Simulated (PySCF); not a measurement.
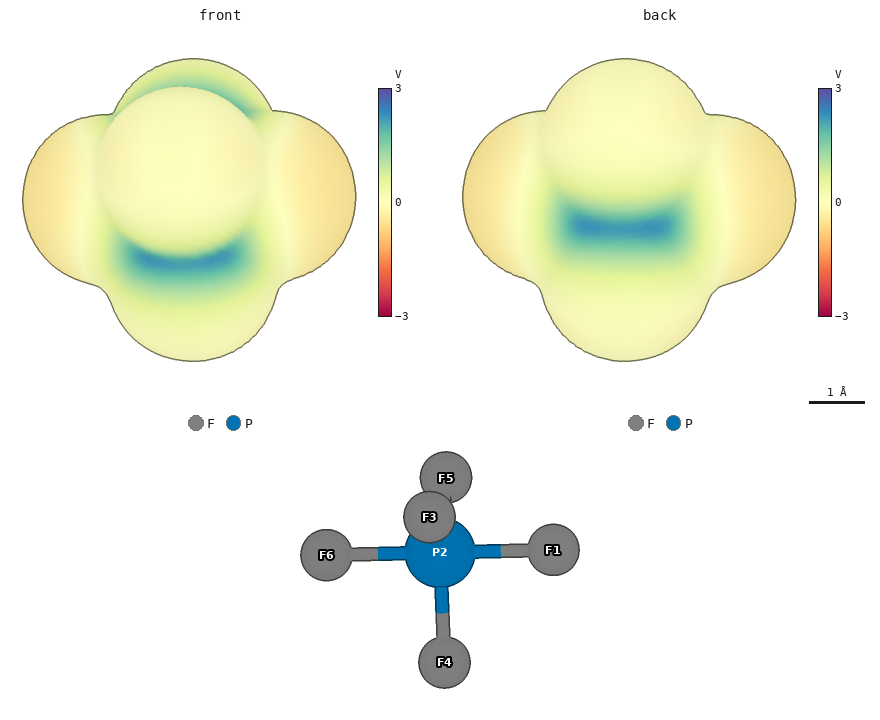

Figure 1: F5P. The molecular electrostatic potential painted on the density surface at 0.002 e/bohr³, seen from the front and from behind; red is negative and blue positive. The bare structure is drawn below in the same view.

Geometry: PBE0-D3(BJ)/def2-SVP.

These are results of PBE0/pcSseg-1, SCF density, gas phase, non-relativistic (PySCF), not measurements.

Input

```
{"job": {"kind": "nmr", "xc": "PBE0", "basis": "pcSseg-1"}, "charge": 0, "multiplicity": 1}
F      1.562085     0.221767    -0.208136
P     -0.000818     0.016574     0.019968
F     -0.228423     1.560878    -0.124579
F      0.288127    -0.599516     1.433223
F     -0.061293    -0.900022    -1.251445
F     -1.562956    -0.195100     0.248002
```

Command:

```sh
OMP_NUM_THREADS=1 python probes_run.py task.json out
```

> Which sites attract a positive test charge, and which a negative one?

A positive charge is drawn to the negative regions and a negative charge to the positive ones. The most negative region (about −0.4 V) lies over F1 and F6, the most positive (about +2.2 V) over P2.

Timing: the PBE0/pcSseg-1 NMR shielding run behind this (6 atoms in its input) took 7.4 s (wall time) on one thread of Arm Neoverse V2, with a peak memory of 0.52 GiB. The host was shared with other jobs.
